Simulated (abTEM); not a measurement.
# How TaSe₂ diffracts electrons along [100]

TaSe₂ in the trigonal space group P3̄m1, a = 3.465 Å and c = 7.192 Å. A parallel beam of 300 keV electrons enters along [100]; the intensities behind ever thicker crystals come from a multislice simulation (abTEM), averaged over 3 snapshots of vibrating atoms. Each diffracted beam stands for itself alone; its equivalents by symmetry are as strong.

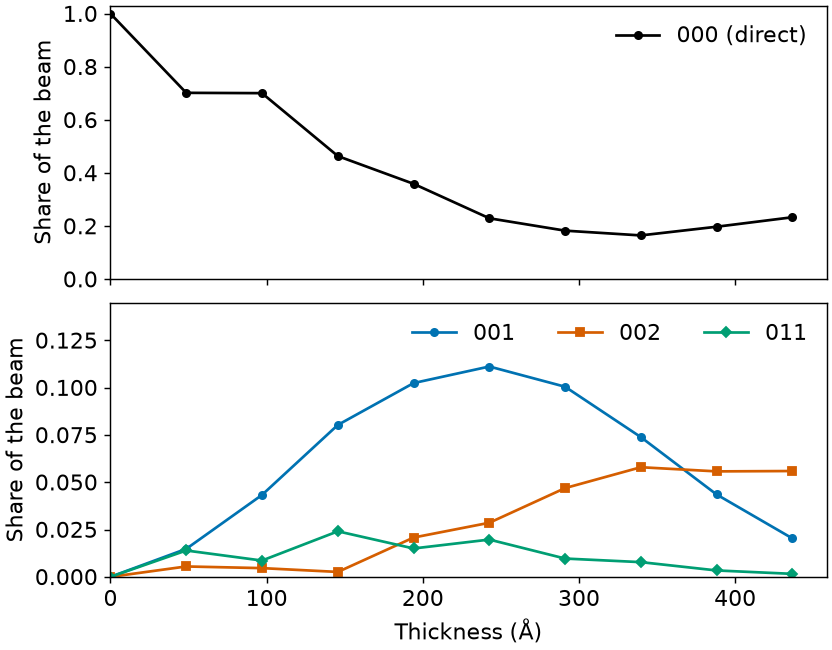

The direct beam weakens to 16 % at 340 Å and stands at 23 % at 437 Å. The strongest diffracted beam, 001, reaches 11.1 % at 243 Å. The potential includes the change by bonding. With free atoms instead, the largest difference among the thicknesses shown is on 000 at 437 Å: 20.2 instead of 23.3 %. The points lie 48 Å apart, so quicker swings would not show.

The run (abTEM, diffraction pattern, TaSe2) took 1.7 min on 1 thread of Intel Xeon Platinum 8559C (Emerald Rapids), shared host.
